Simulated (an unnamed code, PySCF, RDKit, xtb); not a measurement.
**Isomers of C2H10B2N2, a sample narrowed down**

A sample of isomers of C2H10B2N2 is drawn. Aim: find which of them has the lowest free energy at 298.15 K, then its properties. The sample is small against all isomers, and the most stable one of this formula need not be in it.

Plan: many cheap relaxations first (GFN2-xTB), then density-functional screening, relaxation at B3LYP-D3(BJ)/def2-SVP, vibrations (at GFN2-xTB) and a final energy. The numbers are computed, not measured.

## Step 1: Possible bonding patterns

Isomers were taken from a list of plausible structures; this is a sample, not all of them. That gives 8 candidates.

```
label                        SMILES     spin
 c209                      CB(C)NBN  singlet
 c255                      BNBN(C)C  singlet
 c312                      CBN(C)BN  singlet
 c429                      BNB(N)CC  singlet
 c490                      BCB(N)NC  singlet
 c651  C=C[BH-]1[NH2+][BH2-][NH2+]1  singlet
 c698                        BNBNCC  singlet
 c916                      BNB(C)NC  singlet
```

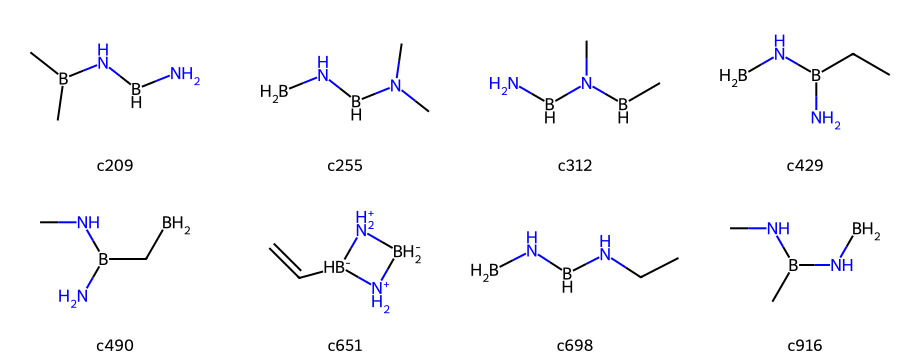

Structural formulas of the candidates.

Candidates are built by distance geometry, with a force field where one applies, in up to four conformers (letters a to d).

## Step 2: Search with GFN2-xTB

All 30 starts are relaxed the same way. One of them, c698d (taken from a list of plausible isomers, embedded by distance geometry and UFF), in full:

start.xyz reads:

```xyz
16
c698d
C     -0.648542    -0.594165     2.223317
C      0.454847     0.164697     3.026383
B      1.693218    -2.715328     0.191943
B      0.403097    -0.625444    -0.074992
N      0.468173    -2.113511    -0.452602
N     -0.723402    -0.056140     0.850123
H      2.768166    -2.372954    -0.186139
H      1.571893    -3.454751     1.112628
H     -0.383693    -2.569186    -0.038171
H      1.207671     0.130558    -0.515861
H     -1.624333    -0.399322     0.426833
H     -0.455622    -1.671162     2.264847
H     -1.601700    -0.457705     2.742363
H      0.279799     1.248987     2.980928
H      0.442973    -0.211800     4.085502
H      1.476007    -0.024703     2.555623
```

The run is started by

```console
$ xtb start.xyz --gfn 2 --opt
```

The program printed (excerpt; [...] marks lines left out):

```text
* xtb version 6.7.1
[...]
          :  # basis functions                  34          :
[...]
          :  # electrons                        34          :
[...]
          :  Hamiltonian                  GFN2-xTB          :
[...]
          :  net charge                          0          :
          :  unpaired electrons                  0          :
[...]
   *** convergence criteria satisfied after 11 iterations ***
[...]
   *** GEOMETRY OPTIMIZATION CONVERGED AFTER 46 ITERATIONS ***
[...]
   *** convergence criteria satisfied after 3 iterations ***
[...]
         ::                     SUMMARY                     ::
         :::::::::::::::::::::::::::::::::::::::::::::::::::::
         :: total energy             -17.780189825119 Eh    ::
         :: gradient norm              0.000209515846 Eh/a0 ::
         :: HOMO-LUMO gap              4.864564580297 eV    ::
         ::.................................................::
         :: SCC energy               -18.019899015122 Eh    ::
         :: -> isotropic ES            0.057690641448 Eh    ::
         :: -> anisotropic ES          0.012247234186 Eh    ::
         :: -> anisotropic XC          0.008202245783 Eh    ::
         :: -> dispersion             -0.008492613353 Eh    ::
         :: repulsion energy           0.239709190003 Eh    ::
         :: add. restraining           0.000000000000 Eh    ::
         :: total charge              -0.000000000000 e     ::
         :::::::::::::::::::::::::::::::::::::::::::::::::::::
[...]
        17        2.0000           -0.3786589             -10.3038 (HOMO)
        18                         -0.1998895              -5.4393 (LUMO)
[...]
          | TOTAL ENERGY              -17.780189825119 Eh   |
          | GRADIENT NORM               0.000209515846 Eh/α |
          | HOMO-LUMO GAP               4.864564580297 eV   |
           -------------------------------------------------
[...]
```

## Step 3: What the search left

30 of the 30 relaxations converged; 9 ended on a minimum already found. 21 distinct structures remain:

```
label  start                  SMILES after     spin  energy (kcal/mol)
c698d  drawn                        BNBNCC  singlet                0.0
c698b  drawn                        BNBNCC  singlet                0.0
c255a  drawn                      BNBN(C)C  singlet                0.2
c698c  drawn                        BNBNCC  singlet                2.0
c698a  drawn                        BNBNCC  singlet                2.1
c255d  drawn                      BNBN(C)C  singlet                2.1
c916b  drawn                      BNB(C)NC  singlet                5.9
c429c  drawn                      BNB(N)CC  singlet                6.1
c209c  drawn                      CB(C)NBN  singlet                6.2
c429b  drawn                      BNB(N)CC  singlet                6.7
c312d  drawn                      CBN(C)BN  singlet                6.8
c209b  drawn                      CB(C)NBN  singlet                7.0
c312b  drawn                      CBN(C)BN  singlet                7.0
c916d  drawn                      BNB(C)NC  singlet                7.3
c312a  drawn                      CBN(C)BN  singlet                7.8
c651a  drawn  C=C[BH-]1[NH2+][BH2-][NH2+]1  singlet               34.9
c651b  drawn  C=C[BH-]1[NH2+][BH2-][NH2+]1  singlet               35.2
c490d  drawn                      BCB(N)NC  singlet               36.2
c490c  drawn                      BCB(N)NC  singlet               36.4
c490b  drawn                      BCB(N)NC  singlet               36.5
c490a  drawn                      BCB(N)NC  singlet               36.8
```

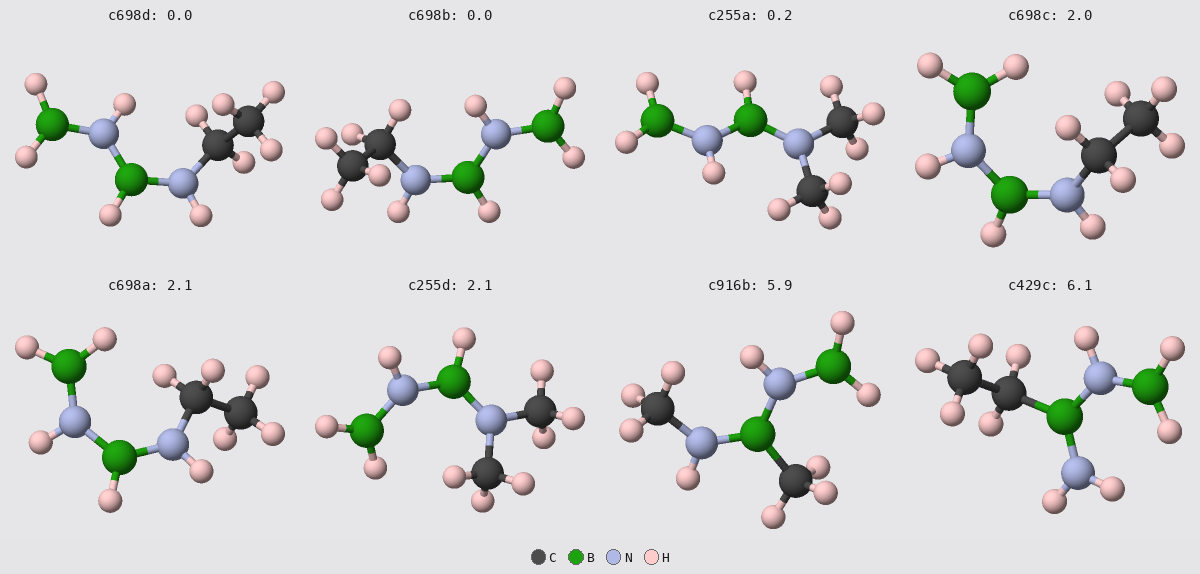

The 8 lowest minima that did not fall apart, with their GFN2-xTB energies in kcal/mol.

## Step 4: Screening with a density functional

A choice of the minima (the low ones first, few conformers of a pattern, up to a cap) and the lowest that fell apart get a single point at r2SCAN-D4/def2-SVP on the tight-binding geometry, and one at HF/STO-3G for comparison. The lowest singlets are also tried as triplets at the same geometry (label ending in t). Within 30 kcal/mol but not screened, among others: c698c, c698a, c312a. The first, c698d:

input.yaml reads:

```yaml
basis:
  gaussian:
    orbitals: def2-SVP
crystal:
  periodic: [false, false, false]
  atoms:
    - {symbol: C, position_ang: [-0.806033, -0.495969, 2.229056]}
    - {symbol: C, position_ang: [0.025080, 0.242772, 3.280394]}
    - {symbol: B, position_ang: [1.834552, -2.972518, -0.390113]}
    - {symbol: B, position_ang: [0.441051, -0.876676, 0.013095]}
    - {symbol: N, position_ang: [1.009702, -2.144759, 0.370405]}
    - {symbol: N, position_ang: [-0.391324, -0.170687, 0.881706]}
    - {symbol: H, position_ang: [2.136028, -2.642847, -1.472118]}
    - {symbol: H, position_ang: [2.216529, -3.984724, 0.068688]}
    - {symbol: H, position_ang: [0.782848, -2.470586, 1.300226]}
    - {symbol: H, position_ang: [0.671641, -0.415673, -1.037629]}
    - {symbol: H, position_ang: [-0.710870, 0.743220, 0.600454]}
    - {symbol: H, position_ang: [-0.710385, -1.573737, 2.381516]}
    - {symbol: H, position_ang: [-1.864214, -0.236820, 2.354888]}
    - {symbol: H, position_ang: [-0.092939, 1.318746, 3.170460]}
    - {symbol: H, position_ang: [-0.291273, -0.040843, 4.281173]}
    - {symbol: H, position_ang: [1.078162, -0.000828, 3.160525]}
scf:
  lower_state_search: "off"
hamiltonian:
  xc: r2scan
  dispersion: d4
```

The run is started by

```console
$ dft run input.yaml --threads 4 --pin off --max-ram 7830MiB --events-out events.jsonl --progress --plain --runs-dir runs
```

The program printed (excerpt; [...] marks lines left out):

```text
Warning: RAYON_NUM_THREADS=4 ignored (pool sized by the plan → 4); use --threads N
Functional definition: r2SCAN
  name "r2SCAN"
[...]
1548 factors; their error is unknown
[...]
mean field -6563.46807060 eV, -241.2030027162 hartree, gradient 5.0e-6 eV, S^2 0.000000; 0 other end points of the search recorded, 0 dependent functions left out
reference -6563.46808329 eV, -241.2030031825 hartree; 23, 23 occupied and 111, 111 virtual orbitals, 1548 factors
Total energy: -6563.54712745 eV, -241.2059080016 hartree
Checks for a lower state left out: stability, starts, cluster_reference, orbital_swaps, neighbouring_geometries, increment
```

It took 1.6 s on 4 threads of Arm Neoverse V1, shared host.

Relative energies in kcal/mol, each column from its lowest structure that stays in one piece:

```
 label    SMILES     spin  GFN2-xTB  HF/STO-3G  r2SCAN-D4/def2-SVP
 c209c  CB(C)NBN  singlet       6.2        0.0                 0.0
 c209b  CB(C)NBN  singlet       7.0        1.9                 0.1
 c429c  BNB(N)CC  singlet       6.1       10.7                14.0
 c429b  BNB(N)CC  singlet       6.7       11.5                14.6
 c916b  BNB(C)NC  singlet       5.9       12.4                18.8
 c312b  CBN(C)BN  singlet       7.0       14.6                19.2
 c312d  CBN(C)BN  singlet       6.8       14.4                19.5
 c916d  BNB(C)NC  singlet       7.3       15.6                21.0
 c698d    BNBNCC  singlet       0.0       18.2                27.2
 c698b    BNBNCC  singlet       0.0       18.2                27.3
 c255a  BNBN(C)C  singlet       0.2       21.9                34.2
 c255d  BNBN(C)C  singlet       2.1       26.5                36.7
c209ct  CB(C)NBN  triplet         –          –               133.4
c429ct  BNB(N)CC  triplet         –          –               137.4
```

Measured from c209c, GFN2-xTB misplaces c255d by 41 kcal/mol against r2SCAN-D4/def2-SVP, so minima dropped on its energies alone could hide the lowest isomer.

## Step 5: Third filter: density-functional geometries

4 candidates are relaxed at B3LYP-D3(BJ)/def2-SVP (chosen among the lowest in one piece, one conformer a pattern). The first, c209c:

input.yaml reads:

```yaml
crystal:
  periodic: [false, false, false]
  atoms:
    - {symbol: C, position_ang: [0.122848, -0.445644, -0.855582]}
    - {symbol: C, position_ang: [0.010263, 0.794065, 1.593625]}
    - {symbol: B, position_ang: [0.417387, -0.459924, 0.708055]}
    - {symbol: B, position_ang: [1.397610, -1.863420, 2.639632]}
    - {symbol: "N", position_ang: [1.034929, -1.583969, 1.283386]}
    - {symbol: "N", position_ang: [2.015658, -3.075951, 2.942251]}
    - {symbol: H, position_ang: [0.396639, -1.367980, -1.365548]}
    - {symbol: H, position_ang: [-0.932867, -0.265176, -1.050566]}
    - {symbol: H, position_ang: [0.661593, 0.366706, -1.341127]}
    - {symbol: H, position_ang: [0.858282, 1.173277, 2.159077]}
    - {symbol: H, position_ang: [-0.387874, 1.616097, 1.003567]}
    - {symbol: H, position_ang: [-0.747065, 0.520856, 2.325582]}
    - {symbol: H, position_ang: [1.262711, -2.329913, 0.637545]}
    - {symbol: H, position_ang: [1.185835, -1.099666, 3.497749]}
    - {symbol: H, position_ang: [2.229892, -3.780652, 2.256516]}
    - {symbol: H, position_ang: [2.294666, -3.338673, 3.870271]}
basis:
  gaussian:
    orbitals: def2-SVP
hamiltonian:
  xc: {name: B3LYP}
  dispersion: d3bj
scf:
  lower_state_search: off
relax:
  f_tol: 0.006
```

The run is started by

```console
$ dft run input.yaml --threads 4 --pin off --max-ram 7830MiB --events-out events.jsonl --progress --plain --runs-dir runs
```

The program printed (excerpt; [...] marks lines left out):

```text
Warning: RAYON_NUM_THREADS=4 ignored (pool sized by the plan → 4); use --threads N
[...]
Functional definition: B3LYP
  name "B3LYP"
[...]
1532 factors; integrals over basis functions are off by at most 3.8e-4 eV
[...]
mean field -6569.17589663 eV, -241.4127614537 hartree, gradient 8.6e-6 eV, S^2 0.000000; 0 other end points of the search recorded, 0 dependent functions left out
[...]
Atom 12 at     1.251895    -2.350744     0.575122 Å, force     0.000242    -0.001616    -0.001921 eV/Å
Atom 13 at     1.195081    -1.060212     3.465860 Å, force     0.000606    -0.001236     0.000065 eV/Å
Atom 14 at     2.249336    -3.842454     2.346191 Å, force    -0.001187     0.000825     0.000675 eV/Å
Atom 15 at     2.285252    -3.284946     3.944197 Å, force    -0.000646     0.001688    -0.000096 eV/Å
Dipole moment:     0.215355    -0.471998     0.030088 e Å
Checks for a lower state left out: stability, starts, cluster_reference, orbital_swaps, neighbouring_geometries, increment
```

It took 11 s on 4 threads of Arm Neoverse V1, shared host.

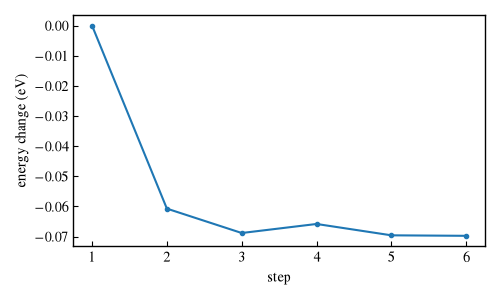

Energy along the run, all evaluated steps.

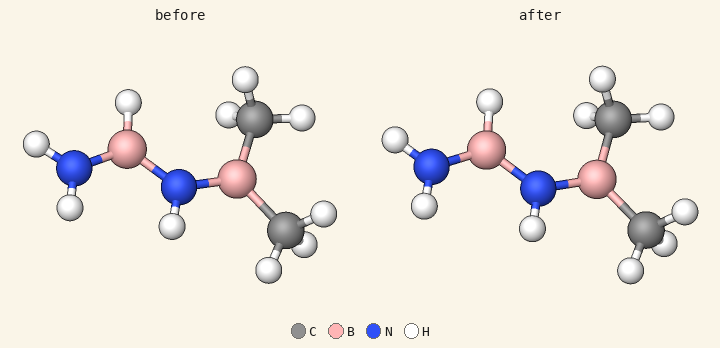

Before and after, at one scale.

After the run. Bond lengths: C1–B3 1.584 Å, C2–B3 1.586 Å, B3–N5 1.425 Å, B4–N5 1.440 Å, B4–N6 1.406 Å, C1–H7 1.103 Å, C1–H8 1.105 Å, C1–H9 1.105 Å, C2–H10 1.103 Å, C2–H11 1.101 Å, C2–H12 1.104 Å, N5–H13 1.019 Å, B4–H14 1.206 Å, N6–H15 1.014 Å, N6–H16 1.011 Å. Some angles: C1–B3–C2 119.9°, C1–B3–N5 119.2°, C2–B3–N5 120.9°, B3–N5–B4 129.6°, N5–B4–N6 121.8°, B3–C1–H7 115.2°, B3–C1–H8 110.1°, B3–C1–H9 109.8°, B3–C2–H10 111.8°, B3–C2–H11 112.7°.

## Step 6: Ranking at B3LYP-D3(BJ)/def2-SVP

```
label     spin  r2SCAN-D4/def2-SVP (kcal/mol)  B3LYP-D3(BJ)/def2-SVP, relaxed (kcal/mol)  time
c209c  singlet                            0.0                                        0.0  11 s
c429c  singlet                           14.0                                       12.3  26 s
c916b  singlet                           18.8                                       16.8  16 s
c312b  singlet                           19.2                                       17.7  24 s
```

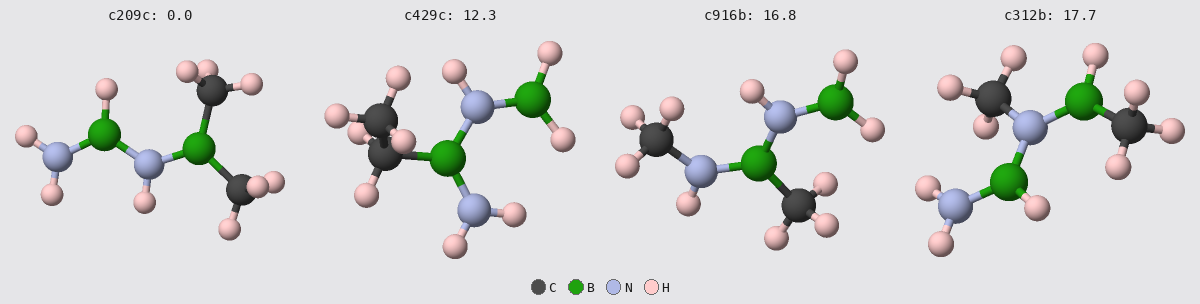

The relaxed structures, with energies at B3LYP-D3(BJ)/def2-SVP in kcal/mol.

## Step 7: Harmonic analysis of the finalists

The lowest few in one piece go on as finalists (c312b drops out). In this search the thermal terms come from GFN2-xTB at its own nearest minimum. The first, c209c:

start.xyz reads:

```xyz
16
c209c
C      0.112055    -0.426899    -0.870433
C      0.019801     0.775546     1.593767
B      0.417425    -0.460957     0.683685
B      1.411868    -1.881744     2.610247
N      1.043350    -1.611988     1.244803
N      2.024351    -3.089567     2.986870
H      0.393080    -1.338688    -1.423871
H     -0.963334    -0.239652    -1.042813
H      0.635013     0.428681    -1.335693
H      0.875968     1.140516     2.185372
H     -0.379888     1.620963     1.012503
H     -0.750748     0.482179     2.328627
H      1.251895    -2.350744     0.575122
H      1.195081    -1.060212     3.465860
H      2.249336    -3.842454     2.346191
H      2.285252    -3.284946     3.944197
```

The run is started by

```console
$ xtb start.xyz --gfn 2 --ohess tight
```

The program printed (excerpt; [...] marks lines left out):

```text
[...]
         ::                     SUMMARY                     ::
         :::::::::::::::::::::::::::::::::::::::::::::::::::::
         :: total energy             -17.770324079822 Eh    ::
         :: gradient norm              0.000177718750 Eh/a0 ::
         :: HOMO-LUMO gap              5.204414132706 eV    ::
         ::.................................................::
         :: SCC energy               -18.022130587316 Eh    ::
         :: -> isotropic ES            0.063782473883 Eh    ::
         :: -> anisotropic ES          0.011521314346 Eh    ::
         :: -> anisotropic XC          0.007266841881 Eh    ::
         :: -> dispersion             -0.008017809585 Eh    ::
         :: repulsion energy           0.251806507495 Eh    ::
         :: add. restraining           0.000000000000 Eh    ::
         :: total charge               0.000000000000 e     ::
         :::::::::::::::::::::::::::::::::::::::::::::::::::::
[...]
          | TOTAL ENERGY              -17.770324079832 Eh   |
          | TOTAL ENTHALPY            -17.627071009283 Eh   |
          | TOTAL FREE ENERGY         -17.670187262035 Eh   |
          | GRADIENT NORM               0.000177799016 Eh/α |
[...]
```

## Step 8: Thermal terms of the finalists

As xtb prints them, at 298.15 K, with its own treatment of low modes:

```
label    SMILES     spin  lowest mode (cm⁻¹)  zero-point (kcal/mol)  G − E (kcal/mol)
c209c  CB(C)NBN  singlet                  54                   83.7              62.8
c429c  BNB(N)CC  singlet                  38                   83.8              63.6
c916b  BNB(C)NC  singlet                  55                   83.2              62.5
```

## Step 9: Last filter: a higher level

Each finalist gets a single point at CCSD(T)/def2-SVP + MP2/def2-TZVPP - MP2/def2-SVP.

c209c, CCSD(T)/def2-SVP:

input.yaml reads:

```yaml
crystal:
  periodic: [false, false, false]
  atoms:
    - {symbol: C, position_ang: [0.112055, -0.426899, -0.870433]}
    - {symbol: C, position_ang: [0.019801, 0.775546, 1.593767]}
    - {symbol: B, position_ang: [0.417425, -0.460957, 0.683685]}
    - {symbol: B, position_ang: [1.411868, -1.881744, 2.610247]}
    - {symbol: "N", position_ang: [1.043350, -1.611988, 1.244803]}
    - {symbol: "N", position_ang: [2.024351, -3.089567, 2.986870]}
    - {symbol: H, position_ang: [0.393080, -1.338688, -1.423871]}
    - {symbol: H, position_ang: [-0.963334, -0.239652, -1.042813]}
    - {symbol: H, position_ang: [0.635013, 0.428681, -1.335693]}
    - {symbol: H, position_ang: [0.875968, 1.140516, 2.185372]}
    - {symbol: H, position_ang: [-0.379888, 1.620963, 1.012503]}
    - {symbol: H, position_ang: [-0.750748, 0.482179, 2.328627]}
    - {symbol: H, position_ang: [1.251895, -2.350744, 0.575122]}
    - {symbol: H, position_ang: [1.195081, -1.060212, 3.465860]}
    - {symbol: H, position_ang: [2.249336, -3.842454, 2.346191]}
    - {symbol: H, position_ang: [2.285252, -3.284946, 3.944197]}
basis:
  gaussian: {orbitals: def2-SVP}
correlation: {method: ccsd_t, frozen_orbitals: {H: 0, C: 1, "N": 1, B: 1}}
```

The run is started by

```console
$ dft run input.yaml --threads 4 --pin off --max-ram 7830MiB --events-out events.jsonl --progress --plain --runs-dir runs
```

The program printed (excerpt; [...] marks lines left out):

```text
Warning: RAYON_NUM_THREADS=4 ignored (pool sized by the plan → 4); use --threads N
Functional definition: HF
  name "HF"
[...]
1385 factors; integrals over basis functions are off by at most 1.2e-3 eV
[...]
mean field -6525.30400131 eV, -239.8004990382 hartree, gradient 5.4e-6 eV, S^2 0.000000; 0 other end points of the search recorded, 0 dependent functions left out
6 core orbitals not correlated: weight in the atoms' cores, before any rotation towards them, 1.000 or more for the frozen orbitals, at most 0.000 for the correlated occupied ones
reference -6525.30400131 eV, -239.8004990382 hartree; 17, 17 occupied and 111, 111 virtual orbitals, 1385 factors
second order -21.65650321 eV of doubles, -0.00000000 eV of singles
cycle   1  -22.83261365 eV  change    -1.2e0 eV  update   9.9e-2
[...]
cycle   9  -23.50491317 eV  change   -2.0e-5 eV  update   3.0e-5
perturbative correction -0.68482313 eV, -0.0251667860 hartree
Total energy: -6549.49373762 eV, -240.6894554511 hartree
```

It took 18 s on 4 threads of Arm Neoverse V1, shared host; peak memory 1 GiB.

## Step 10: c209c at MP2/def2-TZVPP

input.yaml reads:

```yaml
crystal:
  periodic: [false, false, false]
  atoms:
    - symbol: C
      position_ang: [0.112055, -0.426899, -0.870433]
    - symbol: C
      position_ang: [0.019801, 0.775546, 1.593767]
    - symbol: B
      position_ang: [0.417425, -0.460957, 0.683685]
    - symbol: B
      position_ang: [1.411868, -1.881744, 2.610247]
    - symbol: N
      position_ang: [1.043350, -1.611988, 1.244803]
    - symbol: "N"
      position_ang: [2.024351, -3.089567, 2.986870]
    - symbol: H
      position_ang: [0.393080, -1.338688, -1.423871]
    - symbol: H
      position_ang: [-0.963334, -0.239652, -1.042813]
    - symbol: H
      position_ang: [0.635013, 0.428681, -1.335693]
    - symbol: H
      position_ang: [0.875968, 1.140516, 2.185372]
    - symbol: H
      position_ang: [-0.379888, 1.620963, 1.012503]
    - symbol: H
      position_ang: [-0.750748, 0.482179, 2.328627]
    - symbol: H
      position_ang: [1.251895, -2.350744, 0.575122]
    - symbol: H
      position_ang: [1.195081, -1.060212, 3.465860]
    - symbol: H
      position_ang: [2.249336, -3.842454, 2.346191]
    - symbol: H
      position_ang: [2.285252, -3.284946, 3.944197]
basis:
  gaussian: {orbitals: def2-TZVPP}
correlation: {method: mp2, frozen_orbitals: {H: 0, C: 1, "N": 1, B: 1}}
```

The run is started by

```console
$ dft run input.yaml --threads 4 --pin off --max-ram 7830MiB --events-out events.jsonl --progress --plain --runs-dir runs
```

The program printed (excerpt; [...] marks lines left out):

```text
Warning: RAYON_NUM_THREADS=4 ignored (pool sized by the plan → 4); use --threads N
[... 2 set-up lines as earlier in the session ...]
[...]
1899 factors; integrals over basis functions are off by at most 1.2e-3 eV
[...]
mean field -6532.56833411 eV, -240.0674583445 hartree, gradient 2.1e-6 eV, S^2 0.000000; 0 other end points of the search recorded, 0 dependent functions left out
6 core orbitals not correlated: weight in the atoms' cores, before any rotation towards them, 1.000 or more for the frozen orbitals, at most 0.000 for the correlated occupied ones
reference -6532.56833411 eV, -240.0674583445 hartree; 17, 17 occupied and 303, 303 virtual orbitals, 1899 factors
second order -26.64321854 eV of doubles, -0.00000000 eV of singles
Total energy: -6559.21155264 eV, -241.0465785663 hartree
```

Wall time 5.7 s (4 threads of Arm Neoverse V1, shared host); peak memory 0.99 GiB.

(Part 1 of 2 ends here.)
